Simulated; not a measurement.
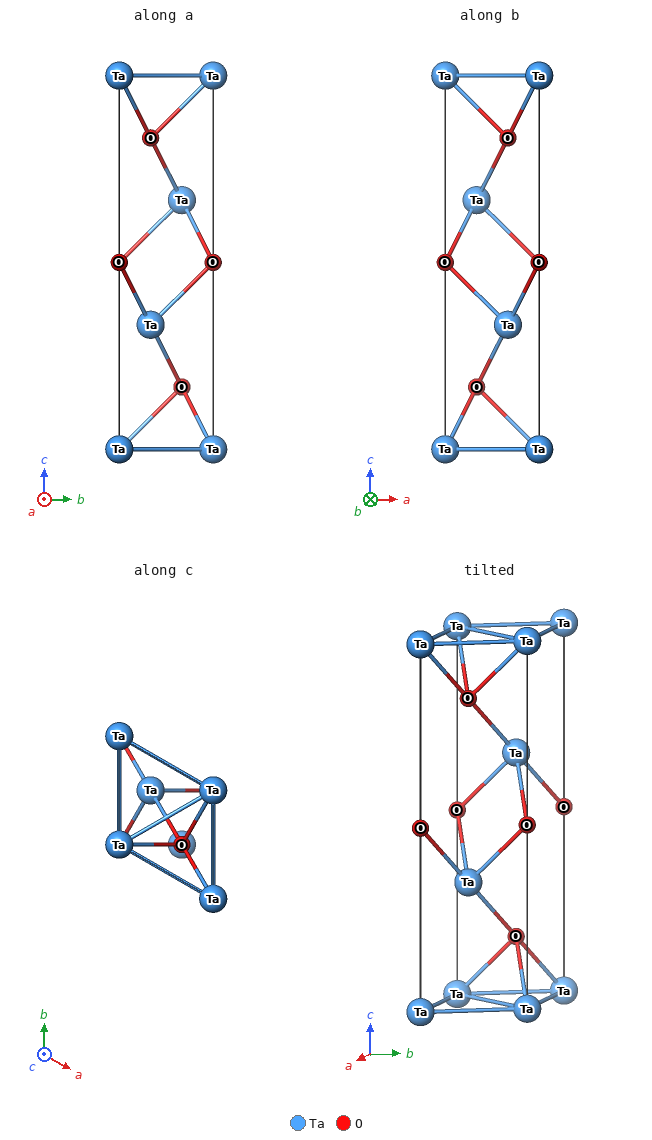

Ball-and-stick representation of a periodic structure, projected along the a axis, along the b axis, along the c axis and slightly off an axis. The conventional unit cell is drawn as a box.

Lattice parameters: a = 2.827 Å, b = 2.827 Å, c = 9.747 Å, α = 90.00°, β = 90.00°, γ = 120.00°.

> Record the structure as a table of Wyckoff sites.

Space group R-3m:H (No. 166).
| atom | site | x | y | z |
| --- | --- | --- | --- | --- |
| Ta | 3a | 0.0000 | 0.0000 | 0.0000 |
| O | 3b | 0.3333 | 0.6667 | 0.1667 |

Origin of the cell: a structure type filled with these elements by a generator (whether the compound takes this form wasn't checked). Earlier steps of the study may have refined or changed the cell and positions. The program was used for an electronic-structure calculation on it.

The PBE single point behind this (6 atoms in its input) took 50 s on one thread of Intel Xeon Platinum 8488C (Sapphire Rapids), with a peak memory of 0.92 GiB. The host was shared, and the program was a development build.
